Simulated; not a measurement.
# LiAt: geometry relaxation

The run: geometry relaxation of LiAt (P6₃mc, 4 atoms in the cell). Method and program: DFT PBEsol, scalar-relativistic, plane waves, PAW, no spin polarisation.

The structure was built on a prototype by a generator; it need not be a known phase. It belongs to a series of runs on one base structure; here: volume 35.127 Å³/atom.

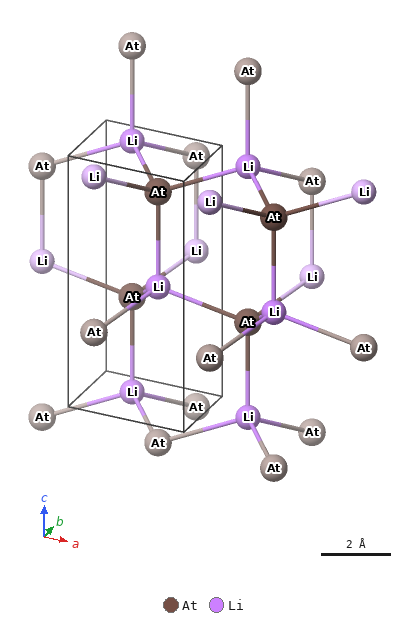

The structure as given in the input (ball-and-stick view of the cell of the calculation, repeated 2 × 1 × 1, seen slightly off an axis; neighbours outside the cell are drawn fainter).

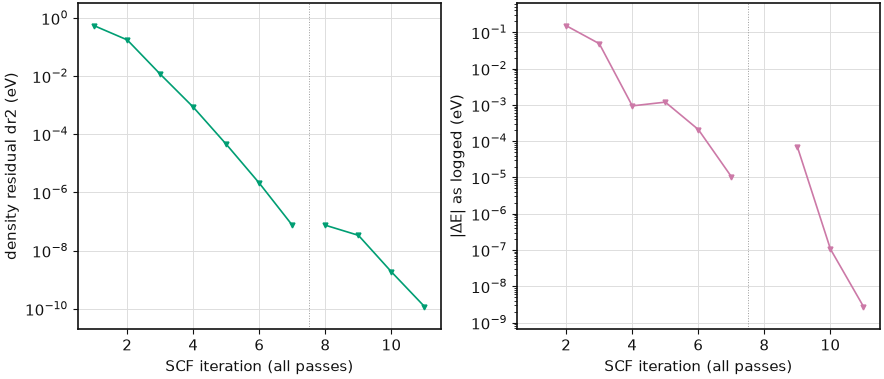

Convergence of the self-consistent field: density residual dr2 and size of the energy change against the SCF iteration. The dotted lines part the SCF passes of the relaxation: geometry steps, rejected trials and re-solves on a re-selected basis. The passes take 7 and 4 iterations.

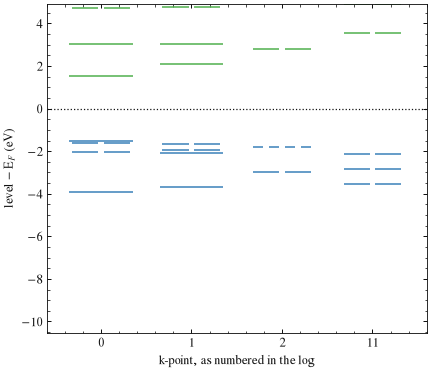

Kohn–Sham levels near the Fermi level (dotted) at the few k-points that the log prints; levels within 0.02 eV of each other stand side by side. Among these points the highest filled and lowest empty levels are 3.07 eV apart, which is the gap on the mesh.

The input and output of the run follow.

## Input file
```yaml
crystal:
  lattice:
    - [4.6563585041, -1.0e-10, 0.0]
    - [-2.328179252, 4.0325247537, 0.0]
    - [0.0, 0.0, 7.482931455]
  atoms:
    - { symbol: At, position: [0.3333333333, 0.6666666667, 0.3772146751] }
    - { symbol: At, position: [0.6666666667, 0.3333333333, 0.8772146751] }
    - { symbol: Li, position: [0.3333333333, 0.6666666667, 0.9977853249] }
    - { symbol: Li, position: [0.6666666667, 0.3333333333, 0.4977853249] }
basis:
  ecutwfc: 600
  ecutrho_ratio: 5
kpoints:
  mp_grid: { grid: [4, 4, 4] }
hamiltonian:
  xc: pbesol
scf:
  occupations: { method: gaussian, width: 0.05 }
output:
  forces: true
  stress: true
  eigenvalues: true
relax:
  f_tol: 0.01
  max_steps: 40
  cell: { stress_tol: 0.1, fix: [volume] }
```

Launched with:
```bash
dft run input.yaml --threads 4 --pin off --max-ram 4096MiB --backend cpu --events-out ev --progress --plain --runs-dir out
```

## What the program printed
```
Warning: basis.ecutwfc = 600 eV is below the records' recommended 620 eV, and the density's cutoff is lower with it unless basis.ecutrho_ratio is high enough to keep the records' density cutoff: compare with a run at a higher cutoff
Engine: dft, aarch64-unknown-linux-gnu
Pseudopotentials: kind: paw
Pseudopotential: At, paw, valence charge 25, recommended cutoff 620 eV (normal), At.paw
Pseudopotential: Li, paw, valence charge 3, recommended cutoff 420 eV (normal), Li.paw
Functional definition: PBEsol
  exchange = pbesol_x
  correlation = pbesol_c
Crystal: 4 atoms, lattice volume = 140.506 Å³
Basis set: ecut = 600 eV, 4685 PW (Γ), exchange–correlation on 90×90×144 points (8 copies of the dense FFT grid, shifted against one another)
Bands: 34, of which v1, the nominal top of the filled ones, is band 28 counted from 1 (27 counted from 0)
Symmetry: 12 space group operations
Space group: P63mc (ITA 186), of the structure as read, at distance tolerance 5.2e-5 Å
k-points: 12 of 64 (time reversal used)
Non-local potential: At, projectors of the file, l = 0: 3, l = 1: 3, l = 2: 3, l = 3: 2
Non-local potential: Li, projectors of the file, l = 0: 3, l = 1: 2, l = 2: 1
PAW form: soft (Blöchl's): semilocal exchange-correlation on the pseudo side does not see the compensation charge
PAW frozen core: At, regenerated for the run's functional, and the local potential with it (the file was generated under x = pbe(κ = 0.804, μ = 0.2195149727645171), c = pbe(β = 0.06672455060314922))
PAW one-centre angular grid: At, 590 points (default); XC on 64 Gauss nodes
PAW one-centre angular grid: Li, 110 points (default); XC on 64 Gauss nodes
Initial density: superposition of atomic densities (chi_scale 0.1, normalization cell, long waves kept (reshape's long-wave potential 0.00 eV rms))
Initial wavefunctions: pseudopotential atomic-orbital guess
Functional: x = pbesol(κ = 0.804, μ = 0.12345679012345678), c = pbesol(β = 0.046)
SCF iter   1: F=—  HF=-35594.665093 eV  |F-HF|=—  |Δ(HF+E_count)|=         —  Δρ=2.36e-2  dr2=5.38e-1  ethr=3.10e-3  ⟨swp⟩=6.8  Hψ=1679  notcnv=0
preconditioner: auto → Resta (q_TF=auto, 2.340 Å⁻¹)  ε∞=3.3  [insulator: Δε(μ)=2.977 eV  Ē_g=7.196 eV  σ=0.050 eV  W_gap=1.00  n_scr=34 (ndim 8)  ℏωp=10.9 eV  f_vac=0.089  D(μ)=0.00/eV (n_scr^D=0)  ε∞_Penn≈3.3]
SCF iter   2: F=—  HF=-35594.513143 eV  |F-HF|=—  |Δ(HF+E_count)|=   1.52e-1  Δρ=1.06e-2  dr2=1.75e-1  ethr=9.61e-4  ⟨swp⟩=3.0  Hψ=696  notcnv=0  defer=20
SCF iter   3: F=—  HF=-35594.464437 eV  |F-HF|=—  |Δ(HF+E_count)|=   4.87e-2  Δρ=1.73e-3  dr2=1.16e-2  ethr=3.13e-4  ⟨swp⟩=2.8  Hψ=537  notcnv=0  defer=20
SCF iter   4: F=—  HF=-35594.465376 eV  |F-HF|=—  |Δ(HF+E_count)|=   9.39e-4  Δρ=6.40e-4  dr2=8.51e-4  ethr=2.07e-5  ⟨swp⟩=2.0  Hψ=530  notcnv=0  defer=20
SCF iter   5: F=—  HF=-35594.466565 eV  |F-HF|=—  |Δ(HF+E_count)|=   1.19e-3  Δρ=1.40e-4  dr2=4.49e-5  ethr=1.52e-6  ⟨swp⟩=2.0  Hψ=466  notcnv=0  defer=20
SCF iter   6: F=—  HF=-35594.466774 eV  |F-HF|=—  |Δ(HF+E_count)|=   2.09e-4  Δρ=3.10e-5  dr2=2.07e-6  ethr=8.01e-8  ⟨swp⟩=2.0  Hψ=504  notcnv=0  defer=20
SCF iter   7: F=-35594.466785 eV  HF=-35594.466785 eV  |F-HF|=1.97e-7  |Δ(HF+E_count)|=   1.05e-5  Δρ=5.94e-6  dr2=7.37e-8  ethr=1.79e-10  ⟨swp⟩=10.9  Hψ=2337  notcnv=0
SCF 1 converged in 7 iterations: F = -35594.466785 eV  dr2 = 7.37e-8
  greatest PAW one-centre occupation: 1.000 electrons in one spin orbital (limit 2), on the At atom at site 0 (counted from 0), in its partial waves of l = 0
relax step   1: F+E_penalty+E_count = -35594.46678489 eV  Δ(F+E_penalty+E_count) = +0.000e0 eV  max|allowed force component| = 2.157e-3 eV/Å  Δτ_max = 0.0000 Å  P = +0.000 GPa  Ω = 140.506 Å³  fix = [volume]  reactions: volume +0.000 GPa  (7 SCF iters, dr2 threshold 1.00e-7 eV, accepted)
Initial density: handed on by an earlier stage of this run
Initial wavefunctions: pseudopotential atomic-orbital guess (no wavefunctions were taken with the density)
iter 1 solved again at ethr=2.20e-7 eV; its pass at ethr=3.10e-3 eV (dr2=1.23e-4 eV) is discarded
SCF iter   1: F=—  HF=-35594.466716 eV  |F-HF|=—  |Δ(HF+E_count)|=         —  Δρ=6.14e-6  dr2=7.43e-8  ethr=2.20e-7  ⟨swp⟩=4.1  Hψ=2806  notcnv=0
eigensolver tolerance schedule: the retry pair's looser diagonalisation over-reported the residual by 1654.27 of it (diagonalisation noise at 0.13 of the residual, at the tolerance the schedule requests for it); recorded, not acted on — ethr = c·dr2/N_el stays at c = 1.0e-1
preconditioner: auto → Resta (q_TF=auto, 2.340 Å⁻¹)  ε∞=2.5  [insulator: Δε(μ)=3.071 eV  Ē_g=10.320 eV  σ=0.050 eV  W_gap=1.00  n_scr=34 (ndim 8)  ℏωp=12.5 eV  f_vac=0.181  D(μ)=0.00/eV (n_scr^D=0)  ε∞_Penn≈2.5]
SCF iter   2: F=—  HF=-35594.466785 eV  |F-HF|=—  |Δ(HF+E_count)|=   6.92e-5  Δρ=3.74e-6  dr2=3.34e-8  ethr=1.33e-10  ⟨swp⟩=3.0  Hψ=989  notcnv=0
SCF iter   3: F=—  HF=-35594.466785 eV  |F-HF|=—  |Δ(HF+E_count)|=   1.06e-7  Δρ=1.15e-6  dr2=1.85e-9  ethr=5.96e-11  ⟨swp⟩=2.0  Hψ=496  notcnv=0
SCF iter   4: F=-35594.466785 eV  HF=-35594.466785 eV  |F-HF|=1.53e-10  |Δ(HF+E_count)|=   2.76e-9  Δρ=3.50e-7  dr2=1.19e-10  ethr=1.00e-12  ⟨swp⟩=5.8  Hψ=2171  notcnv=0
SCF 2 converged in 4 iterations: F = -35594.466785 eV  dr2 = 1.19e-10
  greatest PAW one-centre occupation: 1.000 electrons in one spin orbital (limit 2), on the At atom at site 1 (counted from 0), in its partial waves of l = 0
relax step   2: F+E_penalty+E_count = -35594.46678492 eV  Δ(F+E_penalty+E_count) = -3.411e-8 eV  max|allowed force component| = 2.176e-3 eV/Å  Δτ_max = 0.0000 Å  P = +0.000 GPa  Ω = 140.506 Å³  fix = [volume]  reactions: volume +0.000 GPa  stress off target by 1.35e-2 GPa on what of the cell is left free  SCF on the basis re-selected at this cell (its energy is not comparable with the rows above)  (4 SCF iters)
basis re-selected at this cell: Δ(F+E_penalty+E_count) = -3.411e-8 eV, ΔP = -0.000 GPa vs the last step (what re-selecting the basis moved, of the pressure what is left beyond the Pulay correction that the steps carried, after the strain that the cell walked since its last selection, with what the two solves' SCF thresholds leave and, on support functions, any second-order correction that the steps lacked; it is no measure of the basis error at this ecutwfc). This SCF's stress stands 1.35e-2 GPa from its target on what of the cell is left free (relax.cell.stress_tol is 1.00e-1 GPa) and its largest allowed force component is 2.18e-3 eV/Å (relax.f_tol is 1.00e-2 eV/Å): within both
SCF converged after 4 iterations
Free energy (F): -35594.466785 eV
Harris-Foulkes:  -35594.466785 eV  (|F-HF|=1.53e-10)
Internal energy: -35594.466785 eV  (E = F + TS)
E sigma→0 (E₀):  -35594.466785 eV
Fermi energy:    5.065573 eV
--- Per-component energies (eV) ---
  E_band       = -2745.368033
  E_kinetic    = 1790.737597
  E_local      = -18017.503948  (includes V_loc(G=0)·N_el)
  E_nonlocal   = 3958.107274
  E_hartree    = 6008.593372
  E_xc         = -535.951740
  E_vxc        = -632.603753  (∫ρ·V_xc dr)
  E_paw        = -22147.806120  (= ΣΔE_a)
  E_vpaw       = -1861.291487  (= ΣTr[D̂ρ^β])
  E_aug_tail   = -0.000170  (compensation charges beyond the density's cutoff)
  E_ewald      = -6651.463646
  E_core_change = 0.820595  (= ΣΔE_core)
  E_smearing   = -0.000000  (= −TS)
  E_closure    = 0.000000  (closes the sum)
  Σ components = -35594.466785   (vs F -35594.466785, Δ=0.00e0)
--- Forces (eV/Å), atoms counted from 1 ---
  atom   1  At     0.00000000     0.00000000     0.00217511
  atom   2  At    -0.00000000    -0.00000000     0.00217511
  atom   3  Li    -0.00000000    -0.00000000    -0.00217635
  atom   4  Li     0.00000000     0.00000000    -0.00217635
  max |Σ_I F_I| component: 2.48e-6 eV/Å
--- Stress (GPa, compression-positive) ---
        0.007187       0.000000       0.000000
        0.000000       0.007187       0.000000
        0.000000       0.000000      -0.012997
  P = ⅓ Tr σ = 0.0005 GPa (0.005 kbar)
--- Band table (eV; the first three rows and the last of 12) ---
  k-point 0: bands = ["-176.1414", "-176.1414", "-106.4406", "-106.4406", "-106.4406", "-106.4406", "-106.4401", "-106.4401", "-40.8939", "-40.8938", "-29.4937", "-29.4937", "-29.4934", "-29.4934", "-29.4932", "-29.4925", "-29.4869", "-29.4869", "-29.4862", "-29.4862", "-9.8698", "-9.6761", "1.1459", "3.0473", "3.0473", "3.4616", "3.4616", "3.5303", "6.6009", "8.1051", "9.7702", "9.7702", "10.1675", "10.6901"]
  k-point 1: bands = ["-176.1414", "-176.1414", "-106.4406", "-106.4406", "-106.4406", "-106.4406", "-106.4401", "-106.4401", "-40.8939", "-40.8939", "-29.4936", "-29.4936", "-29.4935", "-29.4935", "-29.4931", "-29.4926", "-29.4868", "-29.4868", "-29.4863", "-29.4863", "-9.8427", "-9.7057", "1.3919", "2.9863", "3.1039", "3.1039", "3.3964", "3.3964", "7.1522", "8.0909", "9.8192", "9.8192", "10.1042", "10.4386"]
  k-point 2: bands = ["-176.1414", "-176.1414", "-106.4406", "-106.4406", "-106.4406", "-106.4406", "-106.4401", "-106.4401", "-40.8939", "-40.8939", "-29.4936", "-29.4936", "-29.4936", "-29.4936", "-29.4929", "-29.4929", "-29.4866", "-29.4866", "-29.4866", "-29.4866", "-9.7755", "-9.7755", "2.0734", "2.0734", "3.2459", "3.2459", "3.2459", "3.2459", "7.8786", "7.8786", "10.0427", "10.0427", "10.0427", "10.0427"]
  k-point 11: bands = ["-176.1414", "-176.1414", "-106.4406", "-106.4406", "-106.4406", "-106.4406", "-106.4401", "-106.4401", "-40.8938", "-40.8938", "-29.4932", "-29.4932", "-29.4929", "-29.4929", "-29.4924", "-29.4924", "-29.4866", "-29.4866", "-29.4864", "-29.4864", "-9.6612", "-9.6612", "1.5315", "1.5315", "2.2300", "2.2300", "2.9491", "2.9491", "8.6011", "8.6011", "9.9595", "9.9595", "10.7519", "10.7519"]
--- Relaxed structure (1 steps of the walk, 1 accepted, 1 SCFs on fresh bases) ---
  F+E_penalty+E_count = -35594.46678492 eV   max|allowed force component| = 2.176e-3 eV/Å   (the final SCF, on the basis selected at the relaxed cell)
  cell:  # Å, volume = 140.5061 Å³
    - [4.656358504083657, -7.886754034671903e-11, 0.0]
    - [-2.328179251973527, 4.032524753703587, 0.0]
    - [0.0, 0.0, 7.482931455]
  atoms:
    - { symbol: At, position: [0.33333333333333337, 0.6666666666666667, 0.37721467509999995] }
    - { symbol: At, position: [0.6666666666666667, 0.33333333333333337, 0.8772146750999998] }
    - { symbol: Li, position: [0.33333333333333337, 0.6666666666666667, 0.9977853249] }
    - { symbol: Li, position: [0.6666666666666667, 0.33333333333333337, 0.49778532489999994] }
```

## Trajectory as extended XYZ (Å, eV, eV/Å), 2 frames, from step=1 to step=2
```
4
Lattice="4.6564 0.0000 0.0000 -2.3282 4.0325 0.0000 0.0000 0.0000 7.4829" Properties=species:S:1:pos:R:3:forces:R:3 step=1 energy=-35594.46678 pressure_GPa=0.00
At    0.0000    2.6883    2.8227    0.0000   0.0000   0.0021
At    2.3282    1.3442    6.5641    0.0000   0.0000   0.0021
Li    0.0000    2.6883    7.4664    0.0000   0.0000  -0.0022
Li    2.3282    1.3442    3.7249    0.0000   0.0000  -0.0022
4
Lattice="4.6564 0.0000 0.0000 -2.3282 4.0325 0.0000 0.0000 0.0000 7.4829" Properties=species:S:1:pos:R:3:forces:R:3 step=2 energy=-35594.46678 pressure_GPa=0.00
At    0.0000    2.6883    2.8227    0.0000   0.0000   0.0022
At    2.3282    1.3442    6.5641    0.0000   0.0000   0.0022
Li    0.0000    2.6883    7.4664    0.0000   0.0000  -0.0022
Li    2.3282    1.3442    3.7249    0.0000   0.0000  -0.0022
```

## Summary

```tsv
quantity	value
outcome	converged
space group (tolerance 0.01 Å)	P6₃mc (186)
electrons treated	56
free energy	−35594.4668 eV
Fermi energy	5.066 eV
gap on the k-point mesh	3.07 eV
pressure	0.00 GPa
final volume	140.51 Å³
largest force (length of the vector) at the end	0.002 eV/Å
final cell	a = 4.656 Å, b = 4.656 Å, c = 7.483 Å, α = 90.00°, β = 90.00°, γ = 120.00°
hardware	4 threads of Arm Neoverse N1, 54 GiB of memory available, shared host
wall time	7.8 s (CPU time 29 s)
peak memory	0.62 GiB
```

Warnings of the run: the cutoff is below the recommended one. Spin–orbit coupling is left out, which matters for At.
